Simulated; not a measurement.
## Geometry relaxation of GeSi

GeSi (4 atoms in the cell), computed with DFT PBE+D3(BJ), scalar-relativistic, plane waves, PAW, no spin polarisation.

The structure was made by a generator, so it may or may not be a known phase. Figures and captions count atoms from 1; the log counts them from 0 in places.

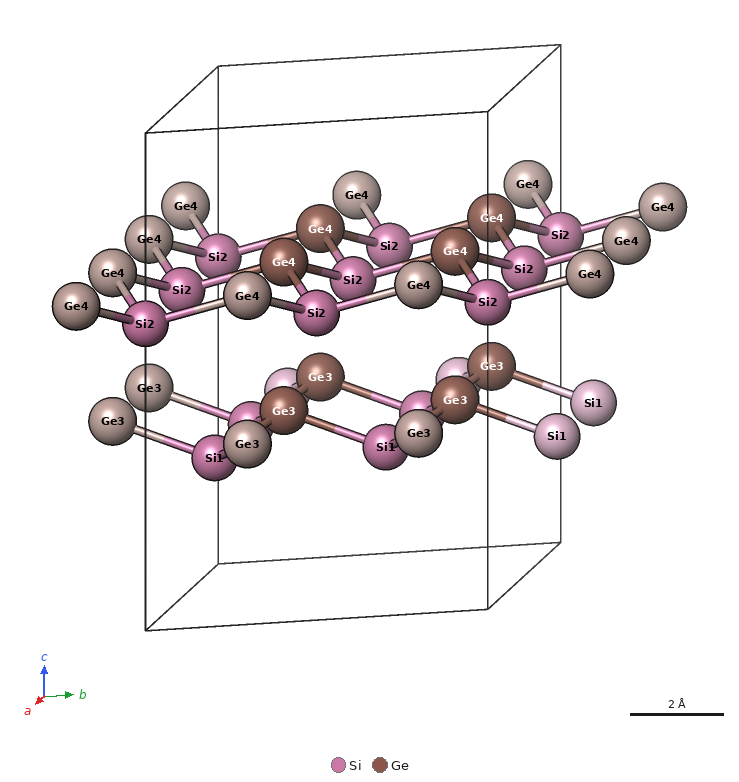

The structure as given in the input (ball-and-stick view of the 2 × 2 repeat of the cell, with the vacuum cut short, seen slightly off an axis; neighbours outside the cell are drawn fainter; atoms are numbered from 1 in the order of the input). An atom can appear more than once, as a periodic image.

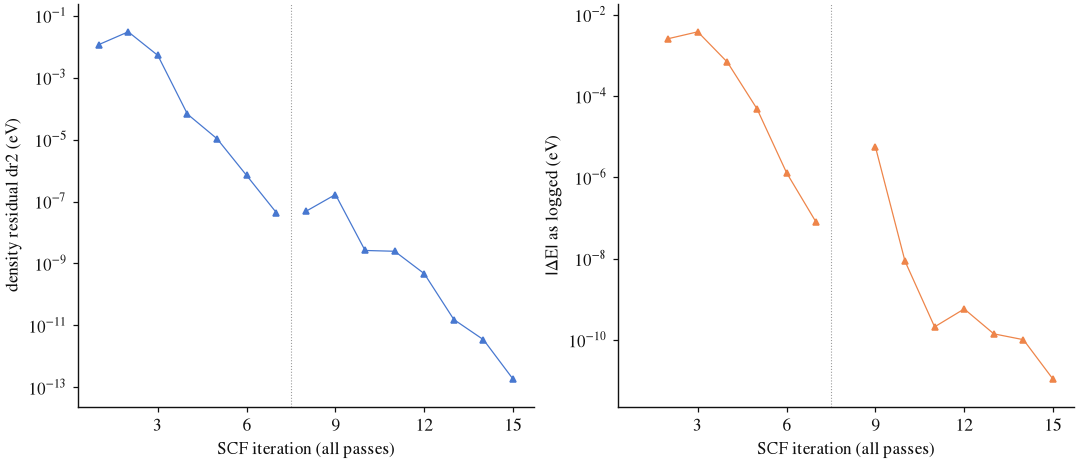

Convergence of the self-consistent field: density residual dr2 and size of the energy change against the SCF iteration. The dotted lines part the SCF passes of the relaxation: geometry steps, rejected trials and re-solves on a re-selected basis. The passes take 7 and 8 iterations.

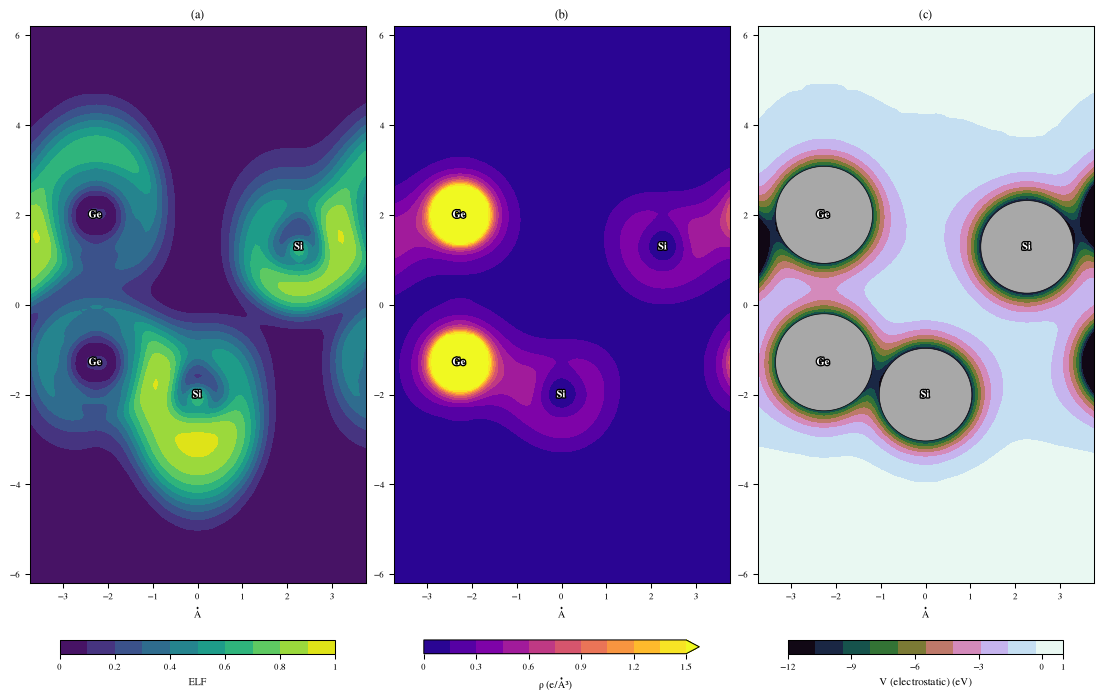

(a) ELF; (b) valence charge density (pseudo); (c) electrostatic potential energy of an electron on the (110) plane of the calculation cell, a cut from vacuum to vacuum. Grey discs, where drawn, cover atomic cores. Atoms in the plane: Si and Ge. Si–Ge (2.37 Å): ρ is about 0.55 e/Å³ halfway; the ELF peaks at about 0.90 between the atoms (a shared electron pair). The density dies away to nearly zero in the vacuum. The fields are those of the smooth PAW valence density.

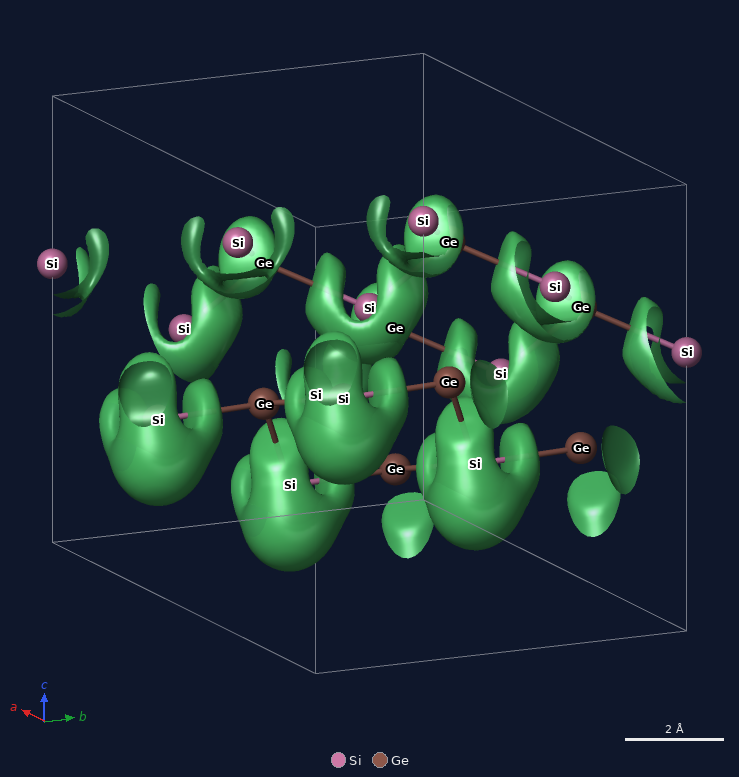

Isosurface of the ELF at 0.75 (green), seen at an oblique angle. Only the valence region is drawn (cores and ρ < 0.01 e/Å³ removed). Sticks mark near contacts. Values along the shortest contacts: Si–Ge (2.37 Å): the ELF peaks at about 0.90 between the atoms, which marks localised, shared-pair bonding.

The input and output of the run follow.

**Input file**
```yaml
crystal:
  lattice:
    - [3.9155890541, 2.691e-07, 0.0]
    - [-1.95779476, 3.3909994571, 0.0]
    - [0.0, 0.0, 32.40880044]
  atoms:
    - { symbol: Si, position: [0.6666666667, 0.3333333333, 0.231288118] }
    - { symbol: Si, position: [0.0, 0.0, 0.3328584421] }
    - { symbol: Ge, position: [0.3333333333, 0.6666666667, 0.2535323863] }
    - { symbol: Ge, position: [0.3333333333, 0.6666666667, 0.3548420813] }
  periodic: [true, true, false]
basis:
  ecutwfc: 420
kpoints:
  mp_grid: { grid: [12, 12, 1] }
hamiltonian:
  xc: pbe
  dispersion: d3bj
scf:
  occupations: { method: gaussian, width: 0.1 }
output:
  forces: true
  stress: true
  eigenvalues: true
  write_density: true
  write_potential: true
  elf: true
  volumetric_format: npy
relax:
  adjacent_minimum: "off"
  f_tol: 0.01
  max_steps: 80
  cell: { stress_2d_tol: 0.02 }
```

Command:
```bash
dft run input.yaml --threads 1 --pin off --max-ram 2560MiB --backend cpu --events-out ev --progress --plain --runs-dir out
```

**What the program printed**
```
Engine: dft, x86_64-unknown-linux-gnu
Pseudopotentials: kind: paw
Pseudopotential: Si, paw, valence charge 4, recommended cutoff 420 eV (normal), Si.paw
Pseudopotential: Ge, paw, valence charge 14, recommended cutoff 420 eV (normal), Ge.paw
Functional definition: PBE
  parameter kappa = 0.804
  parameter beta = 0.06672455060314922
  exchange = pbe_x(kappa = kappa, mu = beta*pi^2/3)
  correlation = pbe_c(beta = beta)
Crystal: 4 atoms, lattice volume = 430.316 Å³
Basis set: ecut = 420 eV, 8497 PW (Γ), exchange–correlation on 54×54×450 points (8 copies of the dense FFT grid, shifted against one another)
Bands: 22, of which v1, the nominal top of the filled ones, is band 18 counted from 1 (17 counted from 0)
Symmetry: 6 space group operations
Space group: P3m1 (ITA 156), of the structure as read, at distance tolerance 7.5e-5 Å
k-points: 19 of 144 (time reversal used)
Non-local potential: Si, projectors of the file, l = 0: 2, l = 1: 2, l = 2: 2
Non-local potential: Ge, projectors of the file, l = 0: 2, l = 1: 2, l = 2: 3, l = 3: 1
PAW form: soft (Blöchl's): semilocal exchange-correlation on the pseudo side does not see the compensation charge
PAW one-centre angular grid: Si, 110 points (default); XC on 64 Gauss nodes
PAW one-centre angular grid: Ge, 590 points (default); XC on 64 Gauss nodes
Initial density: superposition of atomic densities (neutral atoms: chi_scale 0, normalization atom), corrected by the library's trained network
Initial wavefunctions: pseudopotential atomic-orbital guess
Functional: x = pbe(κ = 0.804, μ = 0.2195149727645171), c = pbe(β = 0.06672455060314922)
SCF iter   1: F=—  HF=-9860.435661 eV  |F-HF|=—  |Δ(HF+E_count)|=         —  Δρ=1.07e-3  dr2=1.15e-2  ethr=1.77e-3  ⟨swp⟩=9.9  Hψ=2714  notcnv=0
preconditioner: auto → LDOS  [insulator: Δε(μ)=0.302 eV  Ē_g=7.129 eV  σ=0.100 eV  W_gap=0.64  n_scr=18 (ndim 8)  ℏωp=7.2 eV  f_vac=0.747  D(μ)=0.49/eV (n_scr^D=4)  ε∞_Penn≈2.0  β→1.0]
SCF iter   2: F=—  HF=-9860.438239 eV  |F-HF|=—  |Δ(HF+E_count)|=   2.58e-3  Δρ=1.07e-3  dr2=2.99e-2  ethr=3.18e-5  ⟨swp⟩=3.1  Hψ=1103  notcnv=0
SCF iter   3: F=—  HF=-9860.434433 eV  |F-HF|=—  |Δ(HF+E_count)|=   3.81e-3  Δρ=3.65e-4  dr2=5.17e-3  ethr=3.18e-5  ⟨swp⟩=3.4  Hψ=924  notcnv=0
SCF iter   4: F=—  HF=-9860.433751 eV  |F-HF|=—  |Δ(HF+E_count)|=   6.82e-4  Δρ=7.73e-5  dr2=6.60e-5  ethr=1.44e-5  ⟨swp⟩=2.2  Hψ=526  notcnv=0
SCF iter   5: F=—  HF=-9860.433703 eV  |F-HF|=—  |Δ(HF+E_count)|=   4.87e-5  Δρ=2.09e-5  dr2=1.06e-5  ethr=1.83e-7  ⟨swp⟩=3.5  Hψ=1033  notcnv=0
SCF iter   6: F=—  HF=-9860.433701 eV  |F-HF|=—  |Δ(HF+E_count)|=   1.30e-6  Δρ=6.20e-6  dr2=6.91e-7  ethr=2.94e-8  ⟨swp⟩=3.2  Hψ=869  notcnv=0
SCF iter   7: F=-9860.433701 eV  HF=-9860.433701 eV  |F-HF|=1.41e-8  |Δ(HF+E_count)|=   7.84e-8  Δρ=1.53e-6  dr2=4.41e-8  ethr=2.78e-10  ⟨swp⟩=17.4  Hψ=4258  notcnv=0
SCF 1 converged in 7 iterations: F = -9860.433701 eV  dr2 = 4.41e-8
  greatest PAW one-centre occupation: 0.998 electrons in one spin orbital (limit 2), on the Ge atom at site 3 (counted from 0), in its partial waves of l = 2
relax step   1: F+E_penalty+E_count = -9860.43370136 eV  Δ(F+E_penalty+E_count) = +0.000e0 eV  max|allowed force component| = 8.764e-3 eV/Å  Δτ_max = 0.0000 Å  P = +0.003 N/m  Ω = 430.316 Å³  fix = [c, alpha, beta]  reactions: c +0.000 N/m  (7 SCF iters, dr2 threshold 1.00e-7 eV, accepted)
Initial density: handed on by an earlier stage of this run
Initial wavefunctions: pseudopotential atomic-orbital guess (no wavefunctions were taken with the density)
iter 1 solved again at ethr=4.00e-7 eV; its pass at ethr=3.10e-3 eV (dr2=1.44e-4 eV) is discarded
SCF iter   1: F=—  HF=-9860.433707 eV  |F-HF|=—  |Δ(HF+E_count)|=         —  Δρ=1.66e-6  dr2=4.81e-8  ethr=4.00e-7  ⟨swp⟩=5.2  Hψ=4304  notcnv=0
eigensolver tolerance schedule: the retry pair's looser diagonalisation over-reported the residual by 2989.19 of it (diagonalisation noise at 0.63 of the residual, at the tolerance the schedule requests for it); recorded, not acted on — ethr = c·dr2/N_el stays at c = 1.0e-1
preconditioner: auto → LDOS  [insulator: Δε(μ)=0.304 eV  Ē_g=7.125 eV  σ=0.100 eV  W_gap=0.62  n_scr=18 (ndim 8)  ℏωp=7.2 eV  f_vac=0.745  D(μ)=0.49/eV (n_scr^D=4)  ε∞_Penn≈2.0  β→1.0]
SCF iter   2: F=—  HF=-9860.433701 eV  |F-HF|=—  |Δ(HF+E_count)|=   5.67e-6  Δρ=2.18e-6  dr2=1.68e-7  ethr=1.34e-10  ⟨swp⟩=4.2  Hψ=1259  notcnv=0
SCF iter   3: F=—  HF=-9860.433701 eV  |F-HF|=—  |Δ(HF+E_count)|=   8.71e-9  Δρ=4.87e-7  dr2=2.63e-9  ethr=1.34e-10  ⟨swp⟩=2.3  Hψ=550  notcnv=0
SCF iter   4: F=—  HF=-9860.433701 eV  |F-HF|=—  |Δ(HF+E_count)|=  2.11e-10  Δρ=2.53e-7  dr2=2.48e-9  ethr=7.32e-12  ⟨swp⟩=3.9  Hψ=914  notcnv=0
SCF iter   5: F=—  HF=-9860.433701 eV  |F-HF|=—  |Δ(HF+E_count)|=  5.82e-10  Δρ=1.17e-7  dr2=4.69e-10  ethr=6.89e-12  ⟨swp⟩=2.5  Hψ=668  notcnv=0
SCF iter   6: F=—  HF=-9860.433701 eV  |F-HF|=—  |Δ(HF+E_count)|=  1.42e-10  Δρ=2.95e-8  dr2=1.55e-11  ethr=1.30e-12  ⟨swp⟩=2.3  Hψ=570  notcnv=0
SCF iter   7: F=—  HF=-9860.433701 eV  |F-HF|=—  |Δ(HF+E_count)|=  1.02e-10  Δρ=1.24e-8  dr2=3.47e-12  ethr=1.00e-12  ⟨swp⟩=12.1  Hψ=2687  notcnv=0
SCF iter   8: F=-9860.433701 eV  HF=-9860.433701 eV  |F-HF|=4.00e-11  |Δ(HF+E_count)|=  1.09e-11  Δρ=3.45e-9  dr2=1.85e-13  ethr=1.00e-12  ⟨swp⟩=6.0  Hψ=1787  notcnv=0
SCF 2 converged in 8 iterations: F = -9860.433701 eV  dr2 = 1.85e-13
relax step   2: F+E_penalty+E_count = -9860.43370139 eV  Δ(F+E_penalty+E_count) = -3.389e-8 eV  max|allowed force component| = 8.718e-3 eV/Å  Δτ_max = 0.0000 Å  P = +0.003 N/m  Ω = 430.316 Å³  fix = [c, alpha, beta]  reactions: c +0.000 N/m  stress off target by 3.35e-3 N/m on what of the cell is left free  SCF on the basis re-selected at this cell (its energy is not comparable with the rows above)  (8 SCF iters)
basis re-selected at this cell: Δ(F+E_penalty+E_count) = -3.389e-8 eV, ΔP = +0.000 N/m vs the last step (what re-selecting the basis moved, of the pressure what is left beyond the Pulay correction that the steps carried, after the strain that the cell walked since its last selection, with what the two solves' SCF thresholds leave and, on support functions, any second-order correction that the steps lacked; it is no measure of the basis error at this ecutwfc). This SCF's stress stands 3.35e-3 N/m from its target on what of the cell is left free (relax.cell.stress_2d_tol is 2.00e-2 N/m) and its largest allowed force component is 8.72e-3 eV/Å (relax.f_tol is 1.00e-2 eV/Å): within both
WARN: The output density's exchange-correlation potential varies sharply where the density is thin. Do not read a vacuum level from v_tot or v_xc, or from such a field of the output density. On a cell that repeats whose density bears no net charge and no dipole along the vacuum's axis use v_es (v_loc + v_h of the components); under efield.dipole_correction with no amplitude use v_es + v_field, which holds any external_charges[].barrier, or the levels of the report's work_function block, which leave it out; under a non-zero efield.amplitude the vacuum is tilted and has no level; on a cell that repeats and bears such a dipole with no correction it is tilted too, and efield.dipole_correction with no amplitude gives each side of its ramp a level where efield: is served; in a cell that repeats whose density bears a net charge (total_charge, or a fill off its count) it is curved and has none; of a slab under crystal.periodic whose density bears no net charge use v_es, which has a level on each side, short of where the two are joined; of another it falls or rises all the way out and has none; of a slab beside external_charges read slab_vacuum_level instead, which it has where they leave it neutral. The grid or the basis barely resolves most such structure, and the values can differ between equally converged runs; as a rule a tighter scf.convergence.dr2_threshold does not remove it. Where the density itself ripples (under the LDA too) a higher basis.ecutwfc lessens it. The files hold the spikes' plane waves up to the density's cutoff. Files: v_tot_of_output_density and the like, and their columns of v_z.tsv (output.write_potential); v_xc_of_output_density and the like, and their columns of v_comp_z.tsv (output.write_potential_components). Measured: with its Gaussian average of σ = 0.25 Å subtracted twice, the exchange-correlation potential is over 0.1 eV at 1 of the grid points where the equally averaged density (valence and model cores) is under 1e-3 e/Å³, and 0.134 eV at the most among them, at an averaged density of 4.7e-9 e/Å³. The input density's (outcome.potential() and, of a run that writes arrays, v_tot and v_xc) is over 0.1 eV, so measured, at 9 points of its own thin density, 0.136 eV at the most. See output.write_potential in the manual, Limitations
SCF converged after 8 iterations
Free energy (F): -9860.433701 eV
Harris-Foulkes:  -9860.433701 eV  (|F-HF|=4.00e-11)
Internal energy: -9860.431268 eV  (E = F + TS)
E sigma→0 (E₀):  -9860.432485 eV
Entropy (-TS):   -0.002434 eV (-0.608 meV/atom)
Fermi energy:    -4.657047 eV
--- Per-component energies (eV) ---
  E_band       = -731.320619
  E_kinetic    = 298.120913
  E_local      = -59284.748361  (includes V_loc(G=0)·N_el)
  E_nonlocal   = 887.468362
  E_hartree    = 29106.556257
  E_xc         = -258.884057
  E_vxc        = -218.894420  (∫ρ·V_xc dr)
  E_paw        = -5062.493842  (= ΣΔE_a)
  E_vpaw       = -626.380233  (= ΣTr[D̂ρ^β])
  E_aug_tail   = 0.000642  (compensation charges beyond the density's cutoff)
  E_ewald      = 24454.605696
  E_disp       = -1.056878  (pairwise vdW)
  E_smearing   = -0.002434  (= −TS)
  E_closure    = -0.000000  (closes the sum)
  Σ components = -9860.433701   (vs F -9860.433701, Δ=0.00e0)
--- Forces (eV/Å), atoms counted from 1 ---
  atom   1  Si     0.00000000     0.00000000     0.00702485
  atom   2  Si     0.00000000    -0.00000000    -0.00871819
  atom   3  Ge     0.00000000     0.00000000     0.00585704
  atom   4  Ge    -0.00000000     0.00000000    -0.00416384
  max |Σ_I F_I| component: 1.44e-7 eV/Å
--- 2D stress c σ (N/m, compression-positive) ---
        0.003352      -0.000000       0.000000
       -0.000000       0.003352       0.000000
        0.000000       0.000000       0.000000
  P = ½ c Tr σ = 0.0034 N/m
--- Band table (eV; the first three rows and the last of 19) ---
  k-point 0: bands = ["-29.0587", "-29.0277", "-29.0277", "-28.9691", "-28.9691", "-28.9485", "-28.9125", "-28.9125", "-28.8370", "-28.8370", "-16.2797", "-15.4150", "-9.2477", "-6.6731", "-5.4481", "-5.4481", "-4.9887", "-4.9887", "-3.5413", "-2.9820", "-2.3668", "-1.3254"]
  k-point 1: bands = ["-29.0583", "-29.0280", "-29.0278", "-28.9692", "-28.9685", "-28.9481", "-28.9128", "-28.9126", "-28.8371", "-28.8364", "-16.1992", "-15.3363", "-9.1889", "-6.9558", "-5.9741", "-5.6995", "-5.6377", "-5.1183", "-2.9292", "-2.4995", "-2.1918", "-1.4401"]
  k-point 2: bands = ["-29.0572", "-29.0288", "-29.0278", "-28.9694", "-28.9668", "-28.9470", "-28.9136", "-28.9127", "-28.8373", "-28.8347", "-15.9598", "-15.1021", "-9.0612", "-8.0370", "-7.0528", "-6.0447", "-5.9207", "-5.4441", "-2.8675", "-2.3790", "-1.9796", "-1.2986"]
  k-point 18: bands = ["-29.0519", "-29.0314", "-29.0294", "-28.9664", "-28.9627", "-28.9417", "-28.9160", "-28.9145", "-28.8344", "-28.8305", "-13.4877", "-12.6480", "-12.2879", "-11.9674", "-8.7631", "-8.6220", "-6.0435", "-4.9117", "-4.6787", "-3.2904", "-0.5753", "0.1334"]
--- Relaxed structure (1 steps of the walk, 1 accepted, 1 SCFs on fresh bases) ---
  F+E_penalty+E_count = -9860.43370139 eV   max|allowed force component| = 8.718e-3 eV/Å   (the final SCF, on the basis selected at the relaxed cell)
  cell:  # Å, volume = 430.3163 Å³
    - [3.9155890541110385, 2.690437453763876e-7, 0.0]
    - [-1.9577947600542374, 3.3909994571185673, 0.0]
    - [0.0, 0.0, 32.40880044]
  atoms:
    - { symbol: Si, position: [0.6666666666666666, 0.33333333333333337, 0.231288118] }
    - { symbol: Si, position: [-9.251858538489118e-17, 1.3877787806198871e-17, 0.3328584421] }
    - { symbol: Ge, position: [0.3333333333333333, 0.6666666666666666, 0.2535323863] }
    - { symbol: Ge, position: [0.3333333333333333, 0.6666666666666666, 0.35484208130000006] }
```

**Trajectory as extended XYZ (Å, eV, eV/Å), 2 frames, from step=1 to step=2**
```
4
Lattice="3.9156 0.0000 0.0000 -1.9578 3.3910 0.0000 0.0000 0.0000 32.4088" Properties=species:S:1:pos:R:3:forces:R:3 step=1 energy=-9860.43370
Si    1.9578    1.1303    7.4958    0.0000   0.0000   0.0071
Si    0.0000    0.0000   10.7875    0.0000   0.0000  -0.0088
Ge    0.0000    2.2607    8.2167    0.0000   0.0000   0.0058
Ge    0.0000    2.2607   11.5000    0.0000   0.0000  -0.0041
4
Lattice="3.9156 0.0000 0.0000 -1.9578 3.3910 0.0000 0.0000 0.0000 32.4088" Properties=species:S:1:pos:R:3:forces:R:3 step=2 energy=-9860.43370
Si    1.9578    1.1303    7.4958    0.0000   0.0000   0.0070
Si    0.0000    0.0000   10.7875    0.0000   0.0000  -0.0087
Ge    0.0000    2.2607    8.2167    0.0000   0.0000   0.0059
Ge    0.0000    2.2607   11.5000    0.0000   0.0000  -0.0042
```

**Summary**

| quantity | value |
| --- | --- |
| outcome | converged |
| electrons treated | 36 |
| free energy | −9860.4337 eV |
| Fermi energy | −4.657 eV |
| gap on the k-point mesh | 0.04 eV by band count, under the smearing |
| final volume | 430.32 Å³ |
| largest force (length of the vector) at the end | 0.009 eV/Å |
| hardware | 1 thread of Intel Xeon @ 2.50GHz (Skylake/Cascade Lake), 189 GiB of memory available, shared host |
| wall time | 2.3 min |
| peak memory | 0.61 GiB |

The program warns: the exchange-correlation potential is rough where the density is thin.
